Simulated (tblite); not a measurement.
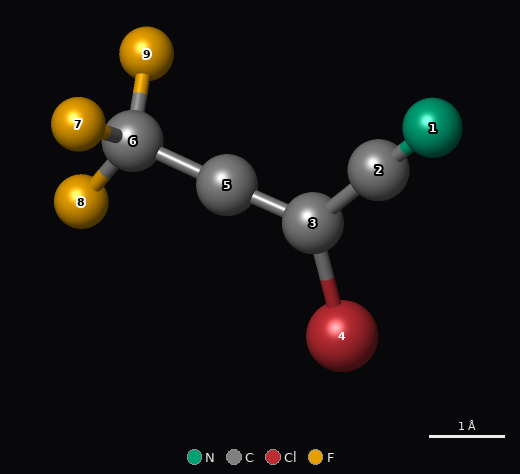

Starting structure of C₄NClF₃ (multiplicity 2). A ball-and-stick model, seen at a tilt.

Level of theory: GFN2-xTB geometry optimisation, gas phase (tblite).

```xyz
9

N     2.5544    1.8088    0.7053
C     1.9404    0.8964    0.3213
C     1.2075   -0.2244   -0.1188
Cl    1.9657   -1.6120   -0.7391
C    -0.0947   -0.2138   -0.0817
C    -1.5407   -0.1743   -0.0429
F    -1.9615   -0.0009    1.2249
F    -2.0547   -1.3179   -0.5096
F    -2.0028    0.8440   -0.7846
```

What does the optimiser find from here?

Over 42 geometry steps the energy falls by 0.284 eV. The atom that moves furthest after the best rigid fit is C5 (0.56 Å). By element the largest moves are C 0.56 Å, N 0.54 Å, F 0.45 Å, Cl 0.32 Å. Some distances before and after: C3–Cl4 1.699 → 1.785 Å, N1–C2 1.165 → 1.142 Å, C5–C6 1.447 → 1.464 Å, C6–F8 1.338 → 1.352 Å. Among the angles between lasting bonds that change: C3–C5–C6 178.9° → 145.5°, C2–C3–Cl4 122.1° → 111.4°, Cl4–C3–C5 117.6° → 124.4°.

Final geometry:

```xyz
9

N     3.0125    1.5481    0.5868
C     2.1319    0.8732    0.3164
C     1.0617    0.0067   -0.0280
Cl    1.6621   -1.5376   -0.6910
C    -0.1856    0.3009    0.1210
C    -1.5635   -0.1679   -0.0388
F    -2.2169   -0.2191    1.1270
F    -1.6154   -1.4138   -0.5607
F    -2.2733    0.6153   -0.8579
```

After the run, drawn alike:

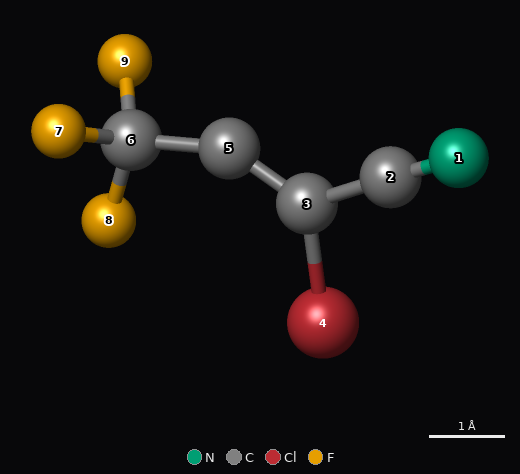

Timing: the GFN2-xTB geometry optimisation behind this (9 atoms in its input) needed 0.26 s of wall time on one thread of Arm Neoverse V1, with a peak memory of 0.17 GiB. The host was shared with other jobs.
